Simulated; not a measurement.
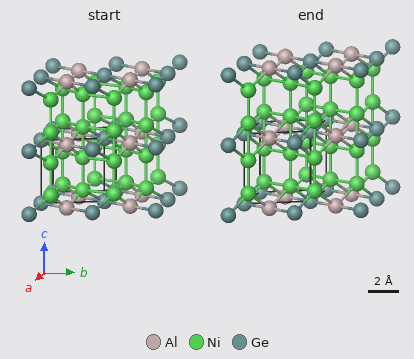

The structure of crystalline AlNi4Ge (a generated structure, set up in Cmmm) (coarse preliminary run) before (left) and after (right) a relaxation, at one scale.

Style: ball-and-stick. Shown: the cell of the calculation, repeated 2 × 2 × 2 with one cell outlined, slightly off an axis.

All numbers below come from DFT PBE, scalar-relativistic, plane waves, PAW. Set-up: plane-wave cutoff 420 eV; k-point mesh 4 × 4 × 4; occupations gaussian; smearing width 0.1 eV; collinear spin; cell and atoms relaxed; force threshold 0.04 eV/Å; at most 70 steps.

Q: Summarise the run.

A: The energy falls by 1007 meV per atom in 7 accepted moves (9 points after the start). The largest force component goes from 6.6 to 0.0099 eV/Å. Pressure: 45.48 GPa at the start and 0.13 GPa at the end. The SCF was repeated twice at an unchanged geometry on a basis and grid sized afresh for the cell, which shifted the energy by 5.5 meV per atom at most. The largest moves relative to the cell, 0.37 Å, are those of Ni atoms. Al and Ge stay in place. The drawn cell changes as follows: a = b 4.400 → 4.642 Å (+5.5 %), c 4.391 → 4.880 Å (+11.1 %), γ 109.9° → 115.4°; the volume changes by +18.9 %. Near-neighbour distances that change, for instance: Al–Ni 1.863 → 2.394 Å, Ni–Ni 2.115 → 2.576 Å, Ni–Ni 2.582 → 2.482 Å, Al–Ge 2.526 → 2.480 Å. Among the angles between lasting bonds that change: Ni–Ni–Ni 156.1° → 174.8°, Ni–Ge–Ni 125.9° → 111.9°, Ni–Ni–Ge 79.4° → 92.1°. The space group stays Cmmm (No. 65). The program noted that the starting moments weren't kept.

The PBE cell relaxation behind this (6 atoms in its input) took 47 s (wall time) on 4 threads of Arm Neoverse V2, with a peak memory of 0.58 GiB. Launch command: `dft run input.yaml --threads 4 --pin off --max-ram 8192MiB --backend cpu --events-out ev --progress --plain --runs-dir out`. The host was shared, so the time is rough. The program was a development build.
